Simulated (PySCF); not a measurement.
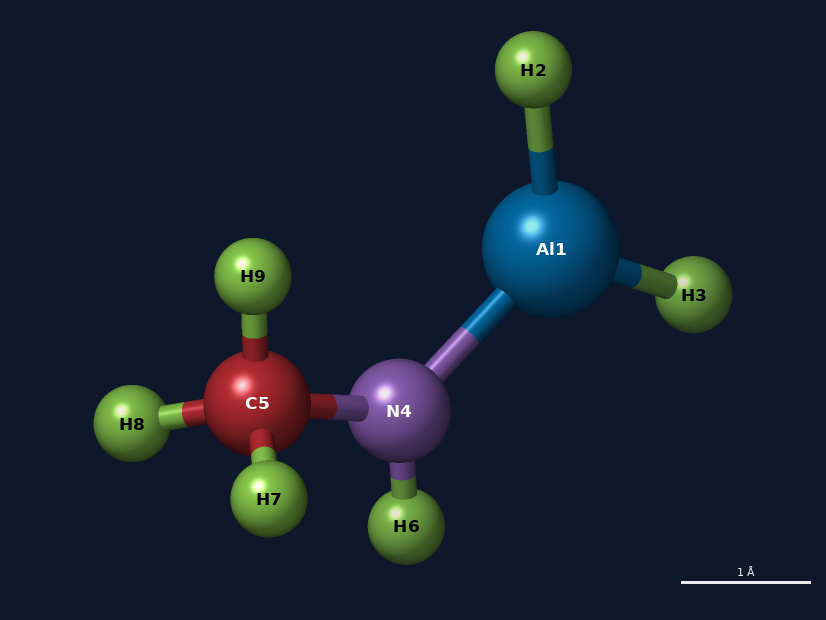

Numbered structure. The computed structure is the end point of a PBE0-D4/def2-TZVP optimisation. No frequency run is at hand to confirm it as a minimum.

Give these bond angles: H2–Al1–N4, H3–Al1–N4, Al1–N4–C5, Al1–N4–H6, C5–N4–H6, N4–C5–H7, N4–C5–H9.

```csv
angle,degrees
H2–Al1–N4,117.5
H3–Al1–N4,117.5
Al1–N4–C5,128.7
Al1–N4–H6,119.4
C5–N4–H6,111.9
N4–C5–H7,112.4
N4–C5–H9,109.8
```

A run of the PBE0-D4/def2-TZVP relaxation behind this (9 atoms in its input) took 33 s (wall time) on 4 threads of Arm Neoverse V1. The host was shared, so the time is rough.
